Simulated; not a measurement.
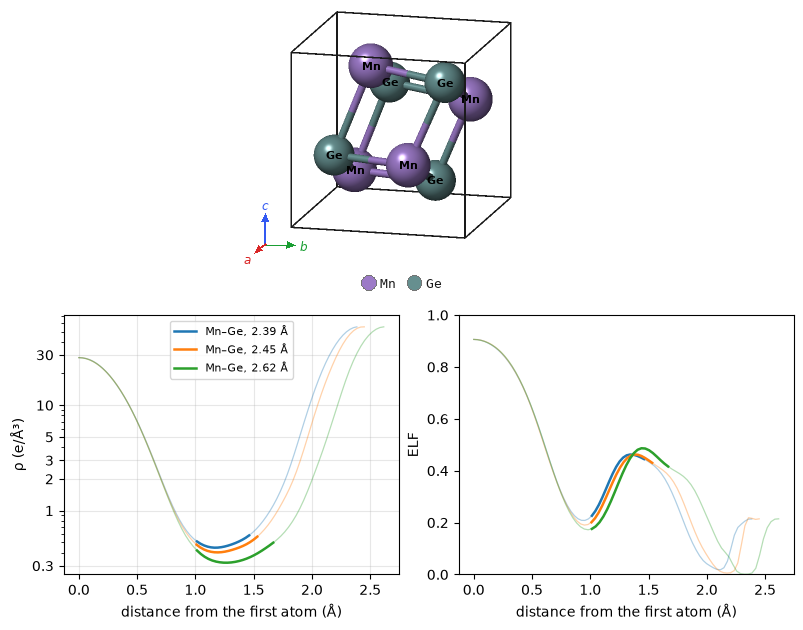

Figure 1: MnGe. Valence pseudo-density and electron localisation function along straight lines between neighbouring atoms. Thin, pale parts lie inside the atomic spheres. The structure is drawn too.

Space group P2₁3; a generated structure, not necessarily the stable one; spin-polarised.

All numbers below come from an electronic-structure code, DFT PBEsol, scalar-relativistic, plane waves, PAW.

Core electrons are frozen (PAW), and the valence fields are smoothed inside the atomic spheres.

What can be read from the curves?

Mn–Ge (2.39 Å): ρ is about 0.45 e/Å³ halfway; the ELF is about 0.40 at the midpoint.
Mn–Ge (2.45 Å): ρ at the midpoint is about 0.4 e/Å³; the ELF is about 0.40 at the midpoint.
Mn–Ge (2.62 Å): ρ is about 0.32 e/Å³ halfway; the ELF is about 0.40 at the midpoint.

Cost: the PBEsol cell relaxation behind this (8 atoms in its input) needed 2.6 min on 8 threads of Arm Neoverse N1, with a peak memory of 1.1 GiB. The host was shared, and the program was a development build.
